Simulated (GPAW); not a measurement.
## Property calculation, with input and output: GeCl₂

System: GeCl₂, SMILES [Cl][Ge][Cl].
Method: PBE/dzp, RKS, scalar-relativistic datasets (GPAW 26.7.0).

The geometry comes from this level: GFN2-xTB.

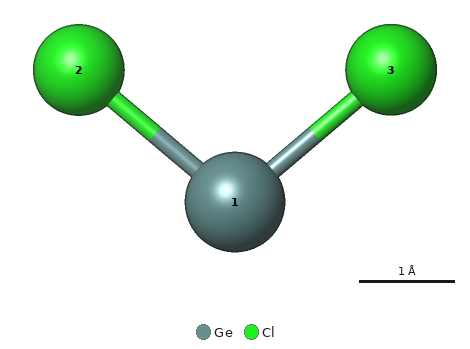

Figure 1. The structure (ball-and-stick view, seen on its broad side; atoms are numbered from 1 in the order of the input). Sticks mark near contacts.

The input (mol.py):
```python
import numpy as np
from ase import Atoms
from ase.units import Debye
from gpaw import GPAW

# Geometry
mol = Atoms(["Ge", "Cl", "Cl"],
    positions=[[  0.004890,  -0.007110,  -0.931180],
               [  1.647840,  -0.018820,   0.474730],
               [ -1.652730,   0.025930,   0.456450]])
mol.center(vacuum=4.5)

# GPAW settings
gpaw_calc = GPAW(mode="lcao", xc="PBE", basis="dzp", h=0.18, maxiter=150, txt="-")
mol.calc = gpaw_calc

energy = mol.get_potential_energy()
print(f"Energy                  {energy:.5f} eV")
forces = mol.get_forces()
print("Forces (eV/Ang)")
for symbol, f in zip(mol.symbols, forces):
    print(f'{symbol:2} {f[0]:9.4f} {f[1]:9.4f} {f[2]:9.4f}')
dipole = mol.get_dipole_moment() / Debye
print(f"Dipole                  {np.linalg.norm(dipole):.3f} D")
homo, lumo = gpaw_calc.get_homo_lumo()
print(f"HOMO                    {homo:.3f} eV")
print(f"LUMO = {lumo:.3f} eV")
print(f"Gap: {lumo - homo:.3f} eV")
```

Launched with:
```bash
python3 -u mol.py | tee mol.out
```

Log:
```
__  _  _
 | _ |_)|_||  |
 |__||  | ||/\| - 26.7.0

units:  Angstrom and eV
cores:  1
OpenMP: False

Versions:
  Python: 3.12.14
  ASE:    3.29.0
  Numpy:  2.5.5
  Scipy:  1.18.1
  Libxc:  7.0.0

        _gpaw.cpython-312-x86_64-linux-gnu.so

Input parameters:
  mode=LCAO(),
  basis={'default': 'dzp'},
  h=0.18,
  maxiter=150,
  xc=XC(name='PBE')
       .-----------------------------.
      /|                             |
     / |                             |
    /  |                             |
   /   |                             |
  /    |                             |
 *     |                             |
 |     |                             |
 |     |                             |
 |     |       Cl      Cl            |
 |     |           Ge                |
 |     |                             |
 |     |                             |
 |     .-----------------------------.
 |    /                             /
 |   /                             /
 |  /                             /
 | /                             /
 |/                             /
 *-----------------------------*

Atoms  # Å, Bohr magnetons
|   | symbol |        x |        y |        z |    initial magnetic moments |
|---|--------|----------|----------|----------|-----------------------------|
| 0 |     Ge | 6.157620 | 4.511710 | 4.500000 | ( 0.0000,  0.0000,  0.0000) |
| 1 |     Cl | 7.800570 | 4.500000 | 5.905910 | ( 0.0000,  0.0000,  0.0000) |
| 2 |     Cl | 4.500000 | 4.544750 | 5.887630 | ( 0.0000,  0.0000,  0.0000) |

Unit cell  # Å
| periodic |         x |        y |         z |   lengths |    angles |
|----------|-----------|----------|-----------|-----------|-----------|
|       no | 12.300570 | 0.000000 |  0.000000 | 12.300570 | 90.000000 |
|       no |  0.000000 | 9.044750 |  0.000000 |  9.044750 | 90.000000 |
|       no |  0.000000 | 0.000000 | 10.405910 | 10.405910 | 90.000000 |

Number of symmetries: 1
Symmetry operations  # r_c * U_cc + t_c -> r_c
|   | kind |            matrix            |
|---|------|------------------------------|
| 0 |  E   |  1, 0, 0,  0, 1, 0,  0, 0, 1 |

BZ-sampling:
  Number of BZ points: 1
  Number of IBZ points: 1

  Monkhorst-Pack size: [1, 1, 1]
  Monkhorst-Pack shift: [0, 0, 0]

K-points  # in reciprocal-cell coordinates
|   |                                coordinates |     weight |
|---|--------------------------------------------|------------|
| 0 | (  0.00000000,   0.00000000,   0.00000000) | 1.00000000 |

basis functions: 39
Spin-components: 1 (collinear spins)
Bands:           12
Projectors:      15
Spin-degeneracy: 2
Datatype:        <class 'float'>

  Storage: CPU
  Wave functions: 3_744 bytes (3_744 per core)

Parallelization:
  kpt:    1
  domain: 1
  band:   1

Density:
  Valence electrons: 18.0
  Components: 1
  Grid points: [68 52 56]
  Charge: 0.0  # |e|

Potential:
  Grid points: [68 52 56]

species:
  Ge:
    name:    Germanium
    Z:       32.0
    valence: 4
    core:    28
    charge:  0.0  # [|e|]
    file:    Ge.PBE.gz
    compensation charges:
      type: gauss
      rc: 0.32  # [Å]
      lmax: 2
    cutoffs:
      filter: 1.77  # [Å]
      core: 3.42  # [Å]
    projectors
    | kind |    occ | energy [eV] | rcut [Å] |
    |------|--------|-------------|----------|
    |   4s |  2.000 |     -11.726 |    1.005 |
    |   4p |  2.000 |      -3.896 |    1.005 |
    |    s |        |      15.485 |    1.005 |
    |    p |        |      23.315 |    1.005 |
    |    d |        |       0.000 |    1.005 |

    LCAO basis set for Ge:
      Name: dzp
      File: Ge.dzp.basis.gz
      Number of radial functions: 5
      Number of spherical harmonics: 13
        l=0, rc=6.6406 Bohr: 4s-sz confined orbital
        l=1, rc=8.9688 Bohr: 4p-sz confined orbital
        l=0, rc=3.7500 Bohr: 4s-dz split-valence wave
        l=1, rc=5.3281 Bohr: 4p-dz split-valence wave
        l=2, rc=8.9688 Bohr: d-type Gaussian polarization
      Number of RI-basis functions 0

  Cl:
    name:    Chlorine
    Z:       17.0
    valence: 7
    core:    10
    charge:  0.0  # [|e|]
    file:    Cl.PBE.gz
    compensation charges:
      type: gauss
      rc: 0.25  # [Å]
      lmax: 2
    cutoffs:
      filter: 1.40  # [Å]
      core: 1.49  # [Å]
    projectors
    | kind |    occ | energy [eV] | rcut [Å] |
    |------|--------|-------------|----------|
    |   3s |  2.000 |     -20.689 |    0.794 |
    |   3p |  5.000 |      -8.594 |    0.794 |
    |    s |        |       6.523 |    0.794 |
    |    p |        |      18.617 |    0.794 |
    |    d |        |       0.000 |    0.794 |

    LCAO basis set for Cl:
      Name: dzp
      File: Cl.dzp.basis.gz
      Number of radial functions: 5
      Number of spherical harmonics: 13
        l=0, rc=5.1719 Bohr: 3s-sz confined orbital
        l=1, rc=6.2656 Bohr: 3p-sz confined orbital
        l=0, rc=2.8281 Bohr: 3s-dz split-valence wave
        l=1, rc=3.5156 Bohr: 3p-dz split-valence wave
        l=2, rc=6.2656 Bohr: d-type Gaussian polarization
      Number of RI-basis functions 0

Reference energy: -82207.536644  # eV

eigensolver:
  <gpaw.new.lcao.eigensolver.LCAOEigensolver object at 0x78694aea09e0>
density mixing:
  MSR1-Mixer
  Pratt-step length: 0.05
  Maximum mixing coefficient: 0.75
  Old densities: 10
  SVD Regularization: 0.005
  Good broyden scale: 1.0
  Trust region scale: 1.0
  Backstep threshold: 4.0
  History deletion threshold: 6.0
  Fourier metric: weight=20.0, sigma=0.015

occupation numbers:
  # Zero width

FastPoissonSolver using
    Stencil: 6*3+1=19 point O(h^6) finite-difference Laplacian
    FFT axes: []
    FST axes: [np.int64(1), np.int64(2), np.int64(0)]

xc functional:
  name: PBE with 2 nearest neighbor stencil
interpolation: tri-quintic # 5. degree polynomial

       .-----------------------------.
      /|                             |
     / |                             |
    /  |                             |
   /   |                             |
  /    |                             |
 *     |                             |
 |     |                             |
 |     |                             |
 |     |       Cl      Cl            |
 |     |           Ge                |
 |     |                             |
 |     |                             |
 |     .-----------------------------.
 |    /                             /
 |   /                             /
 |  /                             /
 | /                             /
 |/                             /
 *-----------------------------*

Atoms  # Å, Bohr magnetons
|   | symbol |        x |        y |        z |    initial magnetic moments |
|---|--------|----------|----------|----------|-----------------------------|
| 0 |     Ge | 6.157620 | 4.511710 | 4.500000 | ( 0.0000,  0.0000,  0.0000) |
| 1 |     Cl | 7.800570 | 4.500000 | 5.905910 | ( 0.0000,  0.0000,  0.0000) |
| 2 |     Cl | 4.500000 | 4.544750 | 5.887630 | ( 0.0000,  0.0000,  0.0000) |

Unit cell  # Å
| periodic |         x |        y |         z |   lengths |    angles |
|----------|-----------|----------|-----------|-----------|-----------|
|       no | 12.300570 | 0.000000 |  0.000000 | 12.300570 | 90.000000 |
|       no |  0.000000 | 9.044750 |  0.000000 |  9.044750 | 90.000000 |
|       no |  0.000000 | 0.000000 | 10.405910 | 10.405910 | 90.000000 |

Number of symmetries: 1
Symmetry operations  # r_c * U_cc + t_c -> r_c
|   | kind |            matrix            |
|---|------|------------------------------|
| 0 |  E   |  1, 0, 0,  0, 1, 0,  0, 0, 1 |

BZ-sampling:
  Number of BZ points: 1
  Number of IBZ points: 1

  Monkhorst-Pack size: [1, 1, 1]
  Monkhorst-Pack shift: [0, 0, 0]

K-points  # in reciprocal-cell coordinates
|   |                                coordinates |     weight |
|---|--------------------------------------------|------------|
| 0 | (  0.00000000,   0.00000000,   0.00000000) | 1.00000000 |

basis functions: 39
Spin-components: 1 (collinear spins)
Bands:           12
Projectors:      15
Spin-degeneracy: 2
Datatype:        <class 'float'>

  Storage: CPU
  Wave functions: 3_744 bytes (3_744 per core)

Parallelization:
  kpt:    1
  domain: 1
  band:   1

Density:
  Valence electrons: 18.0
  Components: 1
  Grid points: [68 52 56]
  Charge: 0.0  # |e|

Potential:
  Grid points: [68 52 56]

species:
  Ge:
    name:    Germanium
    Z:       32.0
    valence: 4
    core:    28
    charge:  0.0  # [|e|]
    file:    Ge.PBE.gz
    compensation charges:
      type: gauss
      rc: 0.32  # [Å]
      lmax: 2
    cutoffs:
      filter: 1.77  # [Å]
      core: 3.42  # [Å]
    projectors
    | kind |    occ | energy [eV] | rcut [Å] |
    |------|--------|-------------|----------|
    |   4s |  2.000 |     -11.726 |    1.005 |
    |   4p |  2.000 |      -3.896 |    1.005 |
    |    s |        |      15.485 |    1.005 |
    |    p |        |      23.315 |    1.005 |
    |    d |        |       0.000 |    1.005 |

    LCAO basis set for Ge:
      Name: dzp
      File: Ge.dzp.basis.gz
      Number of radial functions: 5
      Number of spherical harmonics: 13
        l=0, rc=6.6406 Bohr: 4s-sz confined orbital
        l=1, rc=8.9688 Bohr: 4p-sz confined orbital
        l=0, rc=3.7500 Bohr: 4s-dz split-valence wave
        l=1, rc=5.3281 Bohr: 4p-dz split-valence wave
        l=2, rc=8.9688 Bohr: d-type Gaussian polarization
      Number of RI-basis functions 0

  Cl:
    name:    Chlorine
    Z:       17.0
    valence: 7
    core:    10
    charge:  0.0  # [|e|]
    file:    Cl.PBE.gz
    compensation charges:
      type: gauss
      rc: 0.25  # [Å]
      lmax: 2
    cutoffs:
      filter: 1.40  # [Å]
      core: 1.49  # [Å]
    projectors
    | kind |    occ | energy [eV] | rcut [Å] |
    |------|--------|-------------|----------|
    |   3s |  2.000 |     -20.689 |    0.794 |
    |   3p |  5.000 |      -8.594 |    0.794 |
    |    s |        |       6.523 |    0.794 |
    |    p |        |      18.617 |    0.794 |
    |    d |        |       0.000 |    0.794 |

    LCAO basis set for Cl:
      Name: dzp
      File: Cl.dzp.basis.gz
      Number of radial functions: 5
      Number of spherical harmonics: 13
        l=0, rc=5.1719 Bohr: 3s-sz confined orbital
        l=1, rc=6.2656 Bohr: 3p-sz confined orbital
        l=0, rc=2.8281 Bohr: 3s-dz split-valence wave
        l=1, rc=3.5156 Bohr: 3p-dz split-valence wave
        l=2, rc=6.2656 Bohr: d-type Gaussian polarization
      Number of RI-basis functions 0

Reference energy: -82207.536644  # eV

eigensolver:
  <gpaw.new.lcao.eigensolver.LCAOEigensolver object at 0x786948d39df0>
density mixing:
  MSR1-Mixer
  Pratt-step length: 0.05
  Maximum mixing coefficient: 0.75
  Old densities: 10
  SVD Regularization: 0.005
  Good broyden scale: 1.0
  Trust region scale: 1.0
  Backstep threshold: 4.0
  History deletion threshold: 6.0
  Fourier metric: weight=20.0, sigma=0.015

occupation numbers:
  # Zero width

FastPoissonSolver using
    Stencil: 6*3+1=19 point O(h^6) finite-difference Laplacian
    FFT axes: []
    FST axes: [np.int64(1), np.int64(2), np.int64(0)]

xc functional:
  name: PBE with 2 nearest neighbor stencil
interpolation: tri-quintic # 5. degree polynomial

Initialization done in: 2.967 s

convergence criteria:
- Maximum [total energy] change in last 3 cyles: 0.0005 eV / valence electron
- Maximum integral of absolute [dens]ity change: 0.0001 electrons / valence electron
- Maximum integral of absolute [eigenst]ate change: 4e-08 eV^2 / valence electron
maximum number of iterations: 150

SCF iterations
|iter     |     time |      energy | eigst |  dens |
|---------|----------|-------------|-------|-------|
|iter:   1| 00:00:03 |   -9.128033 |      c|       |
|iter:   2| 00:00:03 |   -9.037434 |      c| -1.08 |
|iter:   3| 00:00:04 |   -8.687023 |      c| -1.11 |
|iter:   4| 00:00:04 |   -8.681563 |      c| -1.73 |
|iter:   5| 00:00:05 |   -8.680279c|      c| -2.23 |
|iter:   6| 00:00:05 |   -8.680226c|      c| -2.87 |
|iter:   7| 00:00:05 |   -8.680224c|      c| -3.72 |
|iter:   8| 00:00:06 |   -8.680224c|      c| -4.29c|

Converged in 8 steps
SCF loop duration: 2.898 s (0.362 s/step)
Energy contributions relative to reference atoms: (reference = -82207.536644)

Energy contributions:
  Kinetic:          35.461771
  Coulomb:         -32.815468
  Zero:              0.149015
  External:          0.000000
  Xc:              -11.475542
  Entropy:           0.000000
  Spinorbit:         0.000000
  ----------------------------
  Free energy:      -8.680224
  Extrapolated:     -8.680224

dipole moment: (0.001422, -0.002703, -0.350292)  # |e|*Ang

Fermi level: -4.970
Eigenvalues  # (at kpt = [0.000, 0.000, 0.000])
| band index |      eig [eV] | occ [0-2] |
|------------|---------------|-----------|
|          0 |       -20.546 |     2.000 |
|          1 |       -19.839 |     2.000 |
|          2 |       -12.866 |     2.000 |
|          3 |        -9.313 |     2.000 |
|          4 |        -8.327 |     2.000 |
|          5 |        -8.277 |     2.000 |
|          6 |        -7.530 |     2.000 |
|          7 |        -7.086 |     2.000 |
|          8 |        -6.568 |     2.000 |
|          9 |        -3.372 |     0.000 |
|         10 |        -0.396 |     0.000 |
|         11 |        -0.350 |     0.000 |

Gap: 3.196 eV
Transition (v -> c):
  (s=0, k=0, n=8, [0.00, 0.00, 0.00]) -> (s=0, k=0, n=9, [0.00, 0.00, 0.00])
No difference between direct/indirect transitions
vacuum-level: 0.000  # V
Energy                  -8.68022 eV

Forces  # eV/Ang
|        x |        y |        z |
|----------|----------|----------|
|  0.00211 | -0.00886 | -1.31248 |  # Ge   0
|  0.87903 |  0.00166 |  0.64026 |  # Cl   1
| -0.88668 |  0.01286 |  0.64967 |  # Cl   2

Force computation time: 0.091  # s
Forces (eV/Ang)
Ge    0.0021   -0.0089   -1.3125
Cl    0.8790    0.0017    0.6403
Cl   -0.8867    0.0129    0.6497
Dipole                  1.683 D
HOMO                    -6.568 eV
LUMO = -3.372 eV
Gap: 3.196 eV
```

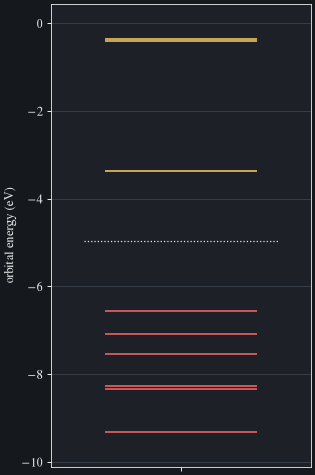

Figure 2. Orbital energies near the frontier; the dotted line parts filled from empty levels, and levels within 0.02 eV of each other stand side by side. Highest filled −6.57 eV, lowest empty −3.37 eV, 3.20 eV apart.

Results in brief:

| quantity | value |
| --- | --- |
| outcome | converged |
| energy relative to the program's reference atoms | −8.6802 eV |
| basis functions | 39 |
| largest force | 1.313 eV/Å |
| HOMO | −6.57 eV |
| LUMO | −3.37 eV |
| dipole moment | 1.68 D |
| hardware | 1 thread of Intel Xeon (Granite Rapids), 12 GiB of memory available, shared host |
| wall time | 6.4 s |
| peak memory | 0.5 GiB |
